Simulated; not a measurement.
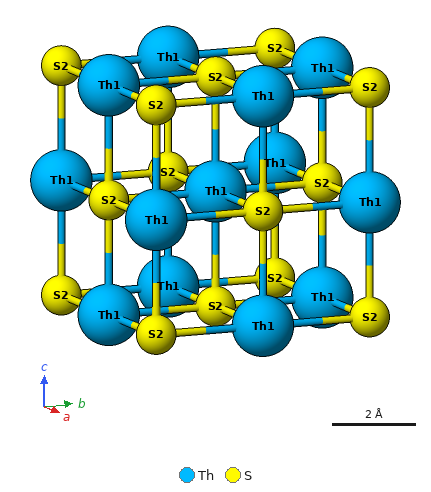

The input geometry (ball-and-stick view of the cell 4 times as large as that of the calculation, set on its symmetry axes, seen slightly off an axis; atoms are numbered from 1 in the order of the input). Near neighbours in the crystal (not all of them lie inside the picture): Th has 6 S at 2.83 Å; S has 6 Th at 2.83 Å.

Run report: ThS, single-point calculation

- system: ThS (Fm-3m, 2 atoms in the cell)
- method: DFT, PBEsol, paw_fr, spin-orbit coupling

The structure was built on a prototype by a generator; it need not be a known phase. Figures and captions count atoms from 1; the log counts them from 0 in places.

**The input**
```yaml
crystal:
  lattice:
    - [0.0, 2.8256976211, 2.8256976211]
    - [2.8256976211, 0.0, 2.8256976211]
    - [2.8256976211, 2.8256976211, 0.0]
  atoms:
    - { symbol: Th, position: [0.5, 0.5, 0.5] }
    - { symbol: S, position: [0.0, 0.0, 0.0] }
basis:
  ecutwfc: 420
  ecutrho_ratio: 4
kpoints:
  mp_grid: { grid: [10, 10, 10] }
hamiltonian:
  xc: pbesol
  pseudopotentials: { kind: paw_fr }
scf:
  occupations: { method: gaussian, width: 0.05 }
  lower_state_search: light
output:
  forces: true
  stress: true
  write_density: true
  write_potential: true
  elf: true
  volumetric_format: npy
magnetization:
  noncollinear: true
  spin_orbit: true
```

Run on 4 threads of an Arm (aarch64) CPU, shared host.

Run as:
```bash
dft run input.yaml --threads 4 --pin off --max-ram 4096MiB --backend cpu --events-out ev --progress --plain --runs-dir out
```

**Log**
```
Engine: dft, aarch64-unknown-linux-gnu
Pseudopotentials: kind: paw_fr
Pseudopotential: Th, paw_fr, valence charge 12, recommended cutoff 420 eV (normal), Th.paw#standard-fr
Pseudopotential: S, paw_fr, valence charge 6, recommended cutoff 420 eV (normal), S.paw#standard-fr
Functional definition: PBEsol
  exchange = pbesol_x
  correlation = pbesol_c
non-collinear run that drives no moment, with spin-orbit: no starting moment large enough to seed its density (crystal.atoms[].spin), no starting occupations that ask for one, no magnetisation constraint and no magnetic field, so the semilocal B_xc is pinned to zero
Crystal: 2 atoms, lattice volume = 45.124 Å³
Basis set: ecut = 420 eV, 893 PW (Γ), exchange–correlation on 54×54×54 points (8 copies of the dense FFT grid, shifted against one another)
Bands: 26, of which v1, the nominal top of the filled ones, is band 18 counted from 1 (17 counted from 0)
Symmetry: 48 space group operations + 48 with time reversal
Magnetic group: BNS 225.117 (UNI 1619), of the structure as read, at distance tolerance 3.6e-5 Å
k-points: 47 of 1000
Projection manifold: j_resolved (fully-relativistic pseudo-atomic orbitals)
Non-local potential: Th, projectors of the file, l = 0: 3, l = 1: 4, l = 2: 4, l = 3: 6
Non-local potential: S, projectors of the file, l = 0: 2, l = 1: 4, l = 2: 4
PAW form: soft (Blöchl's): semilocal exchange-correlation on the pseudo side does not see the compensation charge
PAW frozen core: Th, regenerated for the run's functional, and the local potential with it (the file was generated under x = pbe(κ = 0.804, μ = 0.2195149727645171), c = pbe(β = 0.06672455060314922))
PAW frozen core: S, regenerated for the run's functional, and the local potential with it (the file was generated under x = pbe(κ = 0.804, μ = 0.2195149727645171), c = pbe(β = 0.06672455060314922))
PAW one-centre angular grid: Th, 590 points (default); XC on 64 Gauss nodes
PAW one-centre angular grid: S, 110 points (default); XC on 64 Gauss nodes
Initial density: superposition of atomic densities (chi_scale 0.1, normalization cell, long waves kept (reshape's long-wave potential 0.00 eV rms))
Initial wavefunctions: pseudopotential atomic-orbital guess
Functional: x = pbesol(κ = 0.804, μ = 0.12345679012345678), c = pbesol(β = 0.046)
SCF iter   1: F=—  HF=-14016.638144 eV  |F-HF|=—  |Δ(HF+E_count)|=         —  Δρ=2.35e-2  dr2=2.70e-1  dr2_m=0.00e0 (ungated)  ethr=3.10e-3  |M|=0.00e0 ∫|m|=0.00e0 μB  |m|>n=0.0e0 m-floor=0.0e0 τ_xc=0.0e0  β_m=0.30  ⟨swp⟩=5.3  Hψ=3485  notcnv=0
preconditioner: auto → Kerker (q_TF=auto, 2.341 Å⁻¹)  [metal: Δε(μ)=0.029 eV  Ē_g=10.192 eV  σ=0.050 eV  W_gap=0.32  n_scr=14 (ndim 8)  ℏωp=20.7 eV  f_vac=0.000  D(μ)=1.39/eV (n_scr^D=14)]
spin=Noncollinear: Kerker preconditioning applied to the charge; magnetization (m_x, m_y, m_z) channels mix plain (no charge-response kernel on spin).
SCF iter   2: F=—  HF=-14016.591624 eV  |F-HF|=—  |Δ(HF+E_count)|=   4.65e-2  Δρ=1.57e-2  dr2=1.05e-1  dr2_m=0.00e0 (ungated)  ethr=1.50e-3  |M|=0.00e0 ∫|m|=0.00e0 μB  |m|>n=0.0e0 m-floor=0.0e0 τ_xc=0.0e0  β_m=0.57  ⟨swp⟩=2.0  Hψ=897  notcnv=0  defer=144
SCF iter   3: F=—  HF=-14016.561135 eV  |F-HF|=—  |Δ(HF+E_count)|=   3.05e-2  Δρ=3.22e-3  dr2=2.47e-3  dr2_m=0.00e0 (ungated)  ethr=5.83e-4  |M|=0.00e0 ∫|m|=0.00e0 μB  |m|>n=0.0e0 m-floor=0.0e0 τ_xc=0.0e0  β_m=0.73  ⟨swp⟩=2.5  Hψ=914  notcnv=0  defer=144
SCF iter   4: F=—  HF=-14016.560325 eV  |F-HF|=—  |Δ(HF+E_count)|=   8.09e-4  Δρ=5.48e-4  dr2=2.18e-4  dr2_m=0.00e0 (ungated)  ethr=1.37e-5  |M|=0.00e0 ∫|m|=0.00e0 μB  |m|>n=0.0e0 m-floor=0.0e0 τ_xc=0.0e0  β_m=0.87  ⟨swp⟩=2.1  Hψ=883  notcnv=0  defer=144
SCF iter   5: F=—  HF=-14016.560280 eV  |F-HF|=—  |Δ(HF+E_count)|=   4.57e-5  Δρ=1.17e-4  dr2=7.50e-6  dr2_m=0.00e0 (ungated)  ethr=1.21e-6  |M|=0.00e0 ∫|m|=0.00e0 μB  |m|>n=0.0e0 m-floor=0.0e0 τ_xc=0.0e0  β_m=0.93  ⟨swp⟩=2.0  Hψ=772  notcnv=0  defer=144
SCF iter   6: F=—  HF=-14016.560279 eV  |F-HF|=—  |Δ(HF+E_count)|=   8.52e-7  Δρ=2.37e-5  dr2=2.55e-7  dr2_m=0.00e0 (ungated)  ethr=4.17e-8  |M|=0.00e0 ∫|m|=0.00e0 μB  |m|>n=0.0e0 m-floor=0.0e0 τ_xc=0.0e0  β_m=0.97  ⟨swp⟩=2.6  Hψ=1015  notcnv=0  defer=144
SCF iter   7: F=-14016.560279 eV  HF=-14016.560279 eV  |F-HF|=7.80e-10  |Δ(HF+E_count)|=   1.04e-8  Δρ=5.02e-6  dr2=9.52e-9  dr2_m=0.00e0 (ungated)  ethr=5.56e-10  |M|=0.00e0 ∫|m|=0.00e0 μB  |m|>n=0.0e0 m-floor=0.0e0 τ_xc=0.0e0  ⟨swp⟩=15.7  Hψ=4652  notcnv=0
SCF 1 converged in 7 iterations: F = -14016.560279 eV  dr2 = 9.52e-9
  greatest PAW one-centre occupation: 0.977 electrons in one spin orbital (limit 2), on the Th atom at site 0 (counted from 0), in its partial waves of l = 0
```

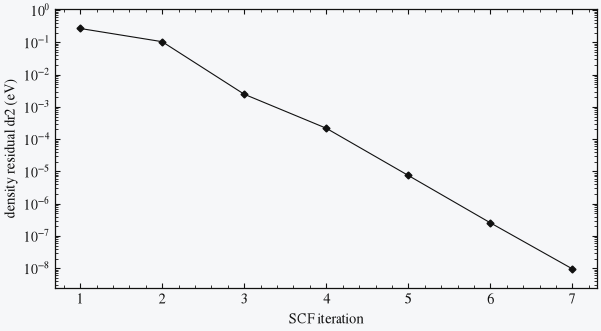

Convergence of the self-consistent field: density residual dr2 against the SCF iteration. The residual falls at every step.

```
SCF converged after 7 iterations
Magnetization: |M| = 0.0000 μB,  M = (+0.0000, +0.0000, +0.0000) μB
Absolute magnetization: 0.0000 μB (∫|m|)
  site 0: m = (+0.0000, +0.0000, +0.0000) μB, |m| = 0.0000 μB  (R = 1.17 Å)
  site 1: m = (+0.0000, +0.0000, +0.0000) μB, |m| = 0.0000 μB  (R = 1.17 Å)
Free energy (F): -14016.560279 eV
Harris-Foulkes:  -14016.560279 eV  (|F-HF|=7.80e-10)
Internal energy: -14016.558594 eV  (E = F + TS)
E sigma→0 (E₀):  -14016.559437 eV
Entropy (-TS):   -0.001684 eV (-0.842 meV/atom)
Fermi energy:    15.326810 eV
--- Per-component energies (eV) ---
  E_band       = 23.331185
  E_kinetic    = 340.326557
  E_local      = -379.497832  (includes V_loc(G=0)·N_el)
  E_nonlocal   = 186.353076
  E_hartree    = 99.437273
  E_xc         = -486.036234
  E_vxc        = -269.175847  (∫ρ·V_xc dr)
  E_paw        = -12526.030670  (= ΣΔE_a)
  E_vpaw       = -53.549498  (= ΣTr[D̂ρ^β])
  E_aug_tail   = 0.000001  (compensation charges beyond the density's cutoff)
  E_ewald      = -1251.309083
  E_core_change = 0.198317  (= ΣΔE_core)
  E_smearing   = -0.001684  (= −TS)
  E_closure    = -0.000000  (closes the sum)
  Σ components = -14016.560279   (vs F -14016.560279, Δ=0.00e0)
--- Forces (eV/Å), atoms counted from 1 ---
  atom   1  Th     0.00000000    -0.00000000    -0.00000000
  atom   2  S      0.00000000     0.00000000     0.00000000
  max |Σ_I F_I| component: 1.49e-29 eV/Å
--- Stress (GPa, compression-positive) ---
       -0.121781       0.000000      -0.000000
        0.000000      -0.121781       0.000000
       -0.000000       0.000000      -0.121781
  P = ⅓ Tr σ = -0.1218 GPa (-1.218 kbar)
--- Band table (eV; the first three rows and the last of 47) ---
  k-point 0: bands = ["-24.3257", "-24.3257", "-7.9531", "-7.9531", "-0.2738", "-0.2738", "-0.2738", "-0.2738", "0.3598", "0.3598", "10.9075", "10.9075", "11.2585", "11.2585", "11.2585", "11.2585", "14.5780", "14.5780", "14.5780", "14.5780", "14.8539", "14.8539", "15.9906", "15.9906", "15.9906", "15.9906"]
  k-point 1: bands = ["-24.3189", "-24.3189", "-7.9801", "-7.9801", "-0.7730", "-0.7730", "-0.2839", "-0.2839", "0.9195", "0.9195", "10.6355", "10.6355", "10.9223", "10.9223", "11.0102", "11.0102", "14.4988", "14.4988", "14.7429", "14.7429", "14.9337", "14.9337", "16.2322", "16.2322", "16.2905", "16.2905"]
  k-point 2: bands = ["-24.3009", "-24.3009", "-8.0512", "-8.0512", "-1.3782", "-1.3782", "-0.3101", "-0.3101", "1.6902", "1.6902", "9.8712", "9.8712", "10.3899", "10.3899", "10.4831", "10.4831", "14.4729", "14.4729", "15.1765", "15.1765", "15.3061", "15.3061", "16.7704", "16.7704", "16.8698", "16.8698"]
  k-point 46: bands = ["-24.2306", "-24.2306", "-8.2693", "-8.2693", "-1.5443", "-1.5443", "-1.3142", "-1.3142", "1.5764", "1.5764", "9.5938", "9.5938", "10.7634", "10.7634", "11.6831", "11.6831", "14.1258", "14.1258", "15.5604", "15.5604", "16.9709", "16.9709", "17.2996", "17.2996", "17.4783", "17.4783"]
```

**File rho_z.tsv**
```
# z_ang	rho[e/angstrom^3]	m_x[e/angstrom^3]	m_y[e/angstrom^3]	m_z[e/angstrom^3]	m_norm[e/angstrom^3]
# format = dft-planar-average/11
# lattice	0.000000000	2.825697621	2.825697621
# lattice	2.825697621	0.000000000	2.825697621
# lattice	2.825697621	2.825697621	0.000000000
# sites	2
# site	90	2.825697621	2.825697621	2.825697621
# site	16	0.000000000	0.000000000	0.000000000
0.000000	3.429561e-1	0.000000e0	0.000000e0	0.000000e0	0.000000e0
0.148005	3.451858e-1	0.000000e0	0.000000e0	0.000000e0	0.000000e0
0.296010	3.498804e-1	0.000000e0	0.000000e0	0.000000e0	0.000000e0
0.444016	3.532201e-1	0.000000e0	0.000000e0	0.000000e0	0.000000e0
0.592021	3.540455e-1	0.000000e0	0.000000e0	0.000000e0	0.000000e0
0.740026	3.563263e-1	0.000000e0	0.000000e0	0.000000e0	0.000000e0
0.888031	3.665813e-1	0.000000e0	0.000000e0	0.000000e0	0.000000e0
1.036036	3.877599e-1	0.000000e0	0.000000e0	0.000000e0	0.000000e0
1.184041	4.153320e-1	0.000000e0	0.000000e0	0.000000e0	0.000000e0
1.332047	4.401293e-1	0.000000e0	0.000000e0	0.000000e0	0.000000e0
1.480052	4.556104e-1	0.000000e0	0.000000e0	0.000000e0	0.000000e0
1.628057	4.620185e-1	0.000000e0	0.000000e0	0.000000e0	0.000000e0
1.776062	4.636585e-1	0.000000e0	0.000000e0	0.000000e0	0.000000e0
1.924067	4.639415e-1	0.000000e0	0.000000e0	0.000000e0	0.000000e0
2.072073	4.639415e-1	0.000000e0	0.000000e0	0.000000e0	0.000000e0
2.220078	4.636585e-1	0.000000e0	0.000000e0	0.000000e0	0.000000e0
2.368083	4.620185e-1	0.000000e0	0.000000e0	0.000000e0	0.000000e0
2.516088	4.556104e-1	0.000000e0	0.000000e0	0.000000e0	0.000000e0
2.664093	4.401293e-1	0.000000e0	0.000000e0	0.000000e0	0.000000e0
2.812098	4.153320e-1	0.000000e0	0.000000e0	0.000000e0	0.000000e0
2.960104	3.877599e-1	0.000000e0	0.000000e0	0.000000e0	0.000000e0
3.108109	3.665813e-1	0.000000e0	0.000000e0	0.000000e0	0.000000e0
3.256114	3.563263e-1	0.000000e0	0.000000e0	0.000000e0	0.000000e0
3.404119	3.540455e-1	0.000000e0	0.000000e0	0.000000e0	0.000000e0
3.552124	3.532201e-1	0.000000e0	0.000000e0	0.000000e0	0.000000e0
3.700130	3.498804e-1	0.000000e0	0.000000e0	0.000000e0	0.000000e0
3.848135	3.451858e-1	0.000000e0	0.000000e0	0.000000e0	0.000000e0
```

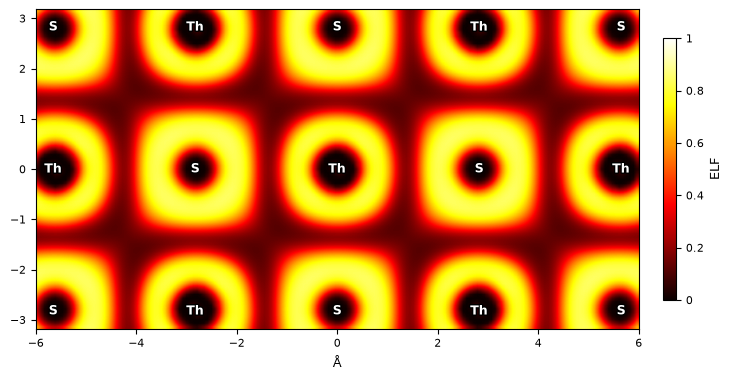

Electron localisation function on the (010) plane of the conventional cell. The plane passes through Th and S nuclei. Th–S (2.83 Å): the ELF peaks at about 0.85 in the valence shell of S, 0.8 Å from its nucleus, and drops to about 0.20 between the two atoms; a polar contact without a shared pair, in a metal. The strong features right at Th lie inside the PAW spheres (semicore, d or f shells) and say nothing about bonding. In a PAW calculation such maps are meaningful between the atoms, not at the nuclei.

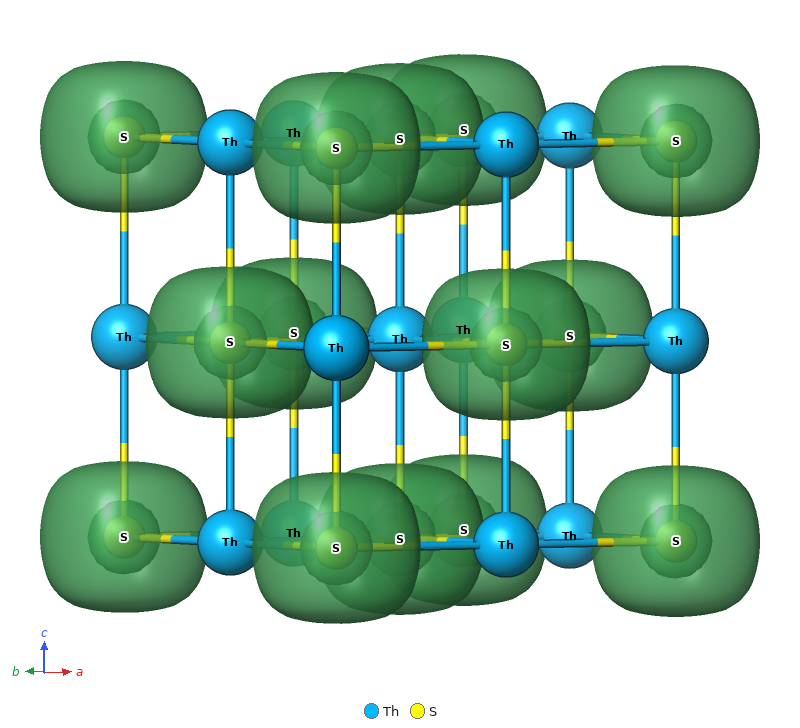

Isosurface of the electron localisation function at 0.65 (green), seen at an oblique angle. Core shells and regions of very low density are left out. Sticks mark near contacts. The outline is the cell set on symmetry axes. Along the contacts the grid gives the following. Th–S (2.83 Å): the ELF peaks at about 0.85 in the valence shell of S, 0.8 Å from its nucleus, and drops to about 0.20 between the two atoms; a polar contact without a shared pair, in a metal.

**Key numbers**

| quantity | value |
| --- | --- |
| outcome | converged |
| space group (tolerance 0.01 Å) | Fm-3m (225) |
| electrons treated | 18 |
| free energy | −14016.5603 eV |
| Fermi energy | 15.327 eV |
| net moment of the cell | 0.00 μB |
| integrated absolute moment | 0.00 μB |
| pressure | −0.12 GPa |
| largest force (length of the vector) | under 0.001 eV/Å |
| wall time | 7.9 s (CPU time 27 s) |
| peak memory | 0.57 GiB |

**Remarks**

Settings chosen away from the usual ones: hamiltonian.pseudopotentials = {"kind": "paw_fr"}, magnetization = {"noncollinear": true, "spin_orbit": true}, scf.lower_state_search = "light".
